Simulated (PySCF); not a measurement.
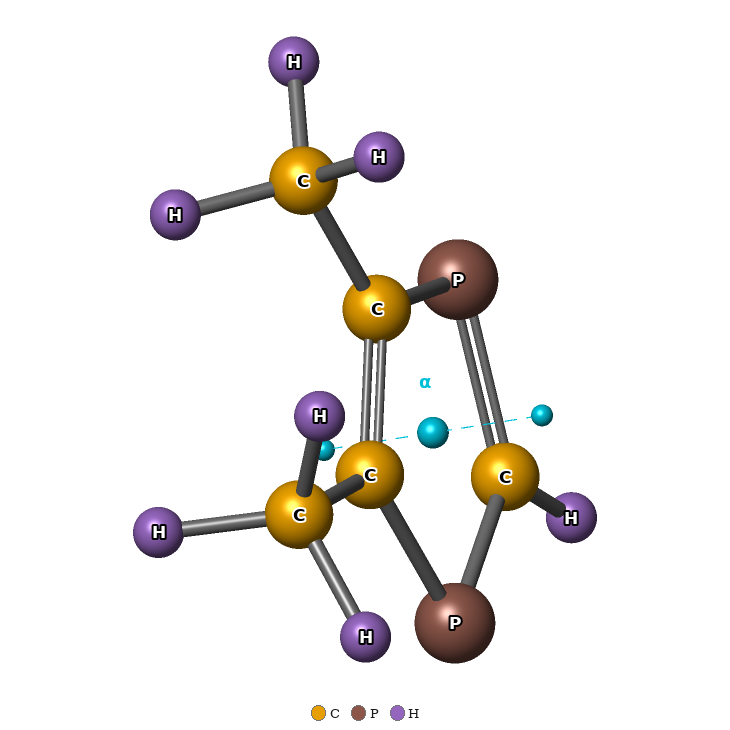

The small points mark where nucleus-independent chemical shifts (NICS) were computed: at the centre of each lettered ring and 1 Å above and below it. The species has charge −1 and is a spin singlet. Geometry: a distorted geometry made from a computed GFN2-xTB structure, not a minimum. Properties computed with GIAO PBE0/pcSseg-1 NMR shielding, non-relativistic, gas phase (PySCF 2.14.0).

Give NICS(0), NICS(1) and the out-of-plane component NICS(1)zz for each ring (means of the two sides).

```csv
ring,members,NICS(0),NICS(1),NICS(1)zz
α,C3P2,−10.5,−10.6,−26.7
```

Values in ppm.

What do the values say about the ring currents?

Ring α: diatropic, as in an aromatic ring. NICS is one index among several.

Run time: the PBE0/pcSseg-1 NMR shielding run behind this (14 atoms in its input) took 21 s on one thread of Arm Neoverse V1, with a peak memory of 0.75 GiB. The host was shared with other jobs.
